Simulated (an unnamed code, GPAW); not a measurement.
# Polarising 2H-NbSTe 3 layers, 2H (AA') with a field along the normal

The dipole of the cell at several fields, atoms fixed. What does the strongest field give, and what length does the slope stand for?

**Method.** GPAW 26.7.0, plane waves (400 eV), PAW setups, PBE, 9×9 mesh, a dipole layer in the vacuum; geometry relaxed without an applied field with the unnamed code. The cell's area is 10.46 Å², and e/ε0 = 180.95 V Å.

Results, with one row withheld:

| field (V/Å) | dipole (e Å) |
| --- | --- |
| −0.2 | −0.2493 |
| −0.1 | −0.1423 |
| −0.05 | −0.0888 |
| 0.05 | 0.0183 |
| 0.1 | 0.0718 |
| 0.2 | 0.1790 |
| 0.3 | ? |

**Question.** What is the dipole at 0.3 V/Å?

Worked answer. A line through the 6 points has the slope α = 1.071 e Å per V/Å and the intercept p₀ = −0.0352 e Å (r.m.s. residual 5.0e−05). At 0.3 V/Å it gives p = −0.0352 + 1.071 × 0.3 = 0.2860 e Å; the run gives 0.2861 e Å, so the response stays linear to 0.0 % of the induced part. Dividing by ε0 and the area: α/(ε0 A) = 1.071 × 180.95 / 10.46 = 18.53 Å, against 16.22 Å between the outer nuclei.

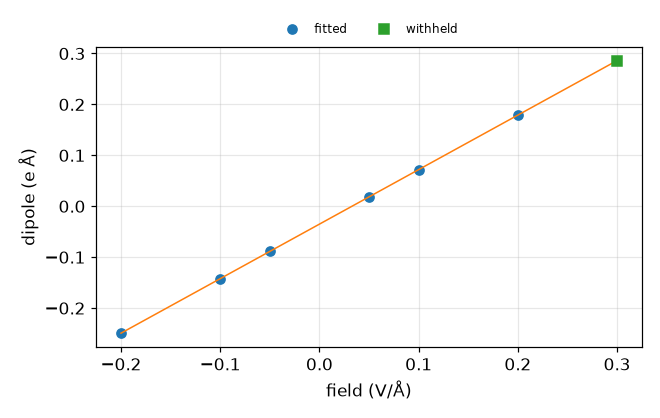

The line and the withheld run.

Caveats: This is the electronic response alone; ions that move would add to it in polar layers. No run was spin-polarised, so magnetic states weren't tested. Spin-orbit coupling is left out, which matters for the heavier atoms here.

Measured cost of this study's runs, whether or not they are used above (NbTeS, 9 atoms), on shared hosts:

| program | run | level | k-mesh | cutoff | hardware | runs | wall time |
| --- | --- | --- | --- | --- | --- | --- | --- |
| unnamed code | cell relaxation | PBE+D3(BJ) | 9×9×1 | 420 eV | 4 threads of Intel Xeon Platinum 8488C (Sapphire Rapids) | 1 | 67 s |
